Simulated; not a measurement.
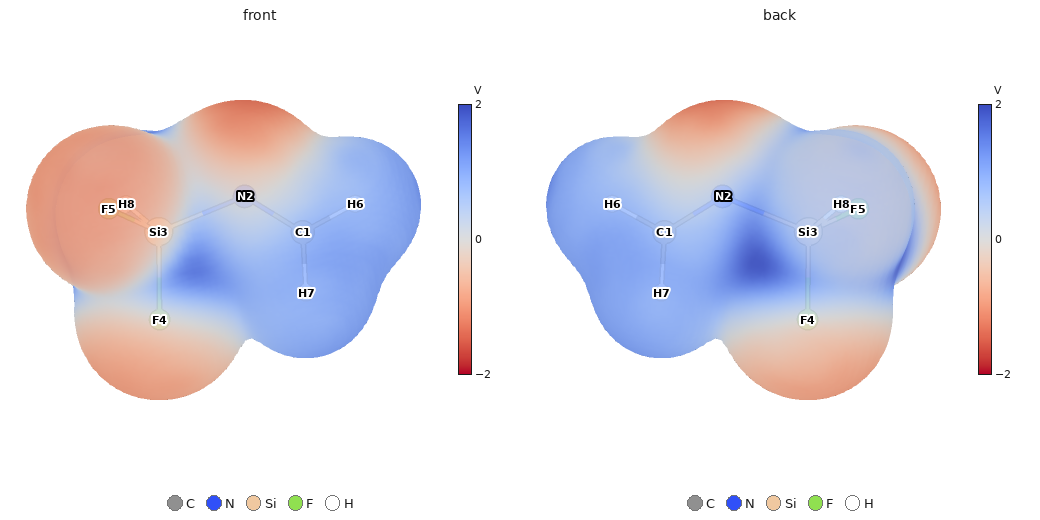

Figure 1: CH3F2NSi. The electrostatic potential painted on the density surface at 0.002 e/bohr³, seen from the front and from behind; the colour scale runs from red (negative) to blue (positive).

Method: RKS PBE0-D4/def2-SVP.

Input

```
crystal:
  periodic: [false, false, false]
  atoms:
    - { symbol: C, position_ang: [0.4294, 1.3307, 0.1468] }
    - { symbol: "N", position_ang: [-0.7004, 0.6907, -0.0378] }
    - { symbol: Si, position_ang: [-0.4996, -1.0255, -0.1397] }
    - { symbol: F, position_ang: [0.609, -1.3028, -1.3456] }
    - { symbol: F, position_ang: [0.235, -1.4944, 1.2213] }
    - { symbol: H, position_ang: [0.312, 2.4904, 0.1996] }
    - { symbol: H, position_ang: [1.4281, 0.958, 0.23] }
    - { symbol: H, position_ang: [-1.7212, -1.7043, -0.3305] }
basis:
  gaussian: { orbitals: def2-SVP }
hamiltonian:
  xc: pbe0
  dispersion: d4
relax:
  f_tol: 0.015
  max_steps: 40
output:
  orbitals: {}
```

Command:

```sh
dft run input.yaml --threads 1 --pin off --max-ram 2048MiB --backend cpu --events-out ev --progress --plain --runs-dir out
```

The fields are those of the relaxed geometry.

### Describe the electrostatic potential map.

The most negative region (about −1.3 V) lies over N2, the most positive (about +1.8 V) over Si3. N2 is a likely acceptor of a hydrogen bond.

Time and hardware: the PBE0-D4/def2-SVP relaxation behind this (8 atoms in its input) needed 91 s on one thread of Arm Neoverse N1. The host was shared, so the time is rough. The program was a development build.
